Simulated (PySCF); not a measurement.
# C2H10FNSi4 (SMILES N#C[SiH2]C[Si](F)([SiH3])[SiH3]): what the fields show

```yaml
atoms:
  - { symbol: N, position_ang: [4.7257, 1.1823, 0.4938] }
  - { symbol: C, position_ang: [3.8110, 0.5745, 0.1673] }
  - { symbol: Si, position_ang: [2.3026, -0.4030, -0.3516] }
  - { symbol: C, position_ang: [0.8004, 0.7045, -0.0020] }
  - { symbol: Si, position_ang: [-0.9172, -0.0968, -0.3103] }
  - { symbol: F, position_ang: [-0.7247, -0.7210, -1.8178] }
  - { symbol: Si, position_ang: [-2.5232, 1.5720, -0.5298] }
  - { symbol: Si, position_ang: [-1.2434, -1.9449, 1.0590] }
  - { symbol: H, position_ang: [2.3010, -1.6045, 0.4894] }
  - { symbol: H, position_ang: [2.4737, -0.6927, -1.7744] }
  - { symbol: H, position_ang: [0.8873, 1.6008, -0.6203] }
  - { symbol: H, position_ang: [0.8411, 1.0521, 1.0317] }
  - { symbol: H, position_ang: [-2.7460, 2.2147, 0.7696] }
  - { symbol: H, position_ang: [-2.1639, 2.6379, -1.4710] }
  - { symbol: H, position_ang: [-3.8136, 1.0334, -0.9676] }
  - { symbol: H, position_ang: [-2.5240, -2.5938, 0.7640] }
  - { symbol: H, position_ang: [-0.2095, -2.9800, 0.9535] }
  - { symbol: H, position_ang: [-1.2862, -1.5292, 2.4648] }
```

Geometry: GFN2-xTB.

Computed with PySCF, PBE0/pcSseg-1, SCF density, gas phase, non-relativistic.

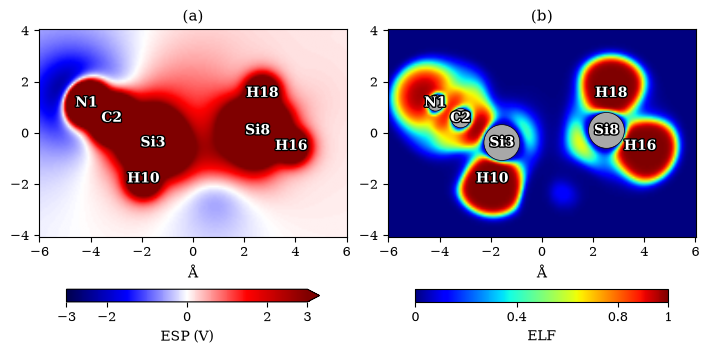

Figure 1. (a) molecular electrostatic potential; (b) ELF on the plane of atoms C2, Si3 and H10. Grey discs cover the atomic cores in the ELF map.

Describe what can be read from this map.

- The plane passes through N, C, Si and H nuclei.
- C–N (1.15 Å): the ELF peaks at about 0.85 between the atoms; a multiple bond.
- C–Si (1.87 Å): the ELF peaks at about 1 between the atoms, as expected for a covalent bond.
- Si–H (1.46 Å): the ELF climbs to about 1 towards the hydrogen, as it does in any bond to H.
- The ELF also peaks beside N1, away from the bonds: lone-pair regions.
- In this plane, outside the dense part of the molecule, the potential is most negative (−2.2 V) near N1.

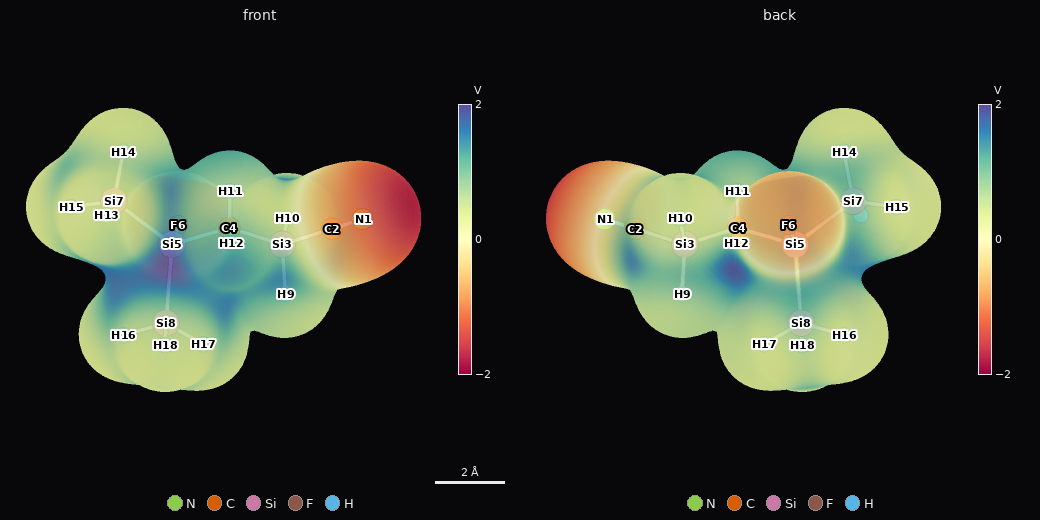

Figure 2. The molecular electrostatic potential painted on the density surface at 0.002 e/bohr³, seen from the front and from behind; red is negative and blue positive.

Which sites attract a positive test charge, and which a negative one?

A positive charge is drawn to the negative regions and a negative charge to the positive ones. The most negative region (about −1.8 V) lies over N1, the most positive (about +1.9 V) over Si3 and Si5. N1 is a likely acceptor of a hydrogen bond.

How polar is the molecule by this calculation?

Its dipole moment is 3.68 D.

Cost: the PBE0/pcSseg-1 NMR shielding run behind this (18 atoms in its input) took 2.4 min on one thread of Intel Xeon at 2.5 GHz, with a peak memory of 1 GiB. The host was shared with other jobs, which can slow a run.
